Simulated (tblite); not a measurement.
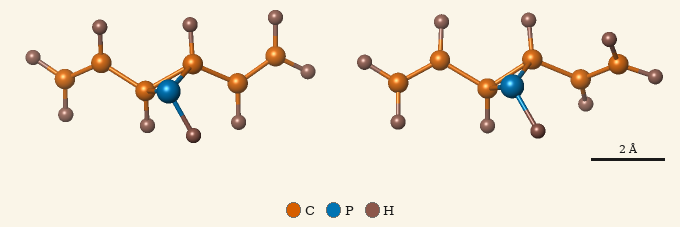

Two geometries of C₆H₉P, drawn at one scale. One is the start of a relaxation, the other its converged end. The picture is a ball-and-stick view, seen at a tilt.

Computed with tblite, GFN2-xTB geometry optimisation, gas phase. 

**Which of the two is the end point?**

The left one is the relaxed one. The energy falls by 96.3 kJ/mol in 116 geometry steps. The largest move after the best rigid fit is that of an H atom, 1.50 Å. Largest moves by element: H 1.50 Å, C 0.72 Å, P 0.57 Å. Near-neighbour distances that change, for instance: H–P 1.476 → 1.402 Å, C–C 1.525 → 1.465 Å, C–C 1.475 → 1.509 Å, C–C 1.496 → 1.463 Å. Among the angles between lasting bonds that change: C–P–H 115.5° → 94.6°, C–P–H 114.0° → 93.9°, C–C–C 114.7° → 124.0°. Groups turn about C–C by about 60°, C–C by about 40°.

A run of the GFN2-xTB geometry optimisation behind this (16 atoms in its input) took 0.67 s of wall time on one thread of Arm Neoverse V2, with a peak memory of 0.18 GiB. The host was shared with other jobs.
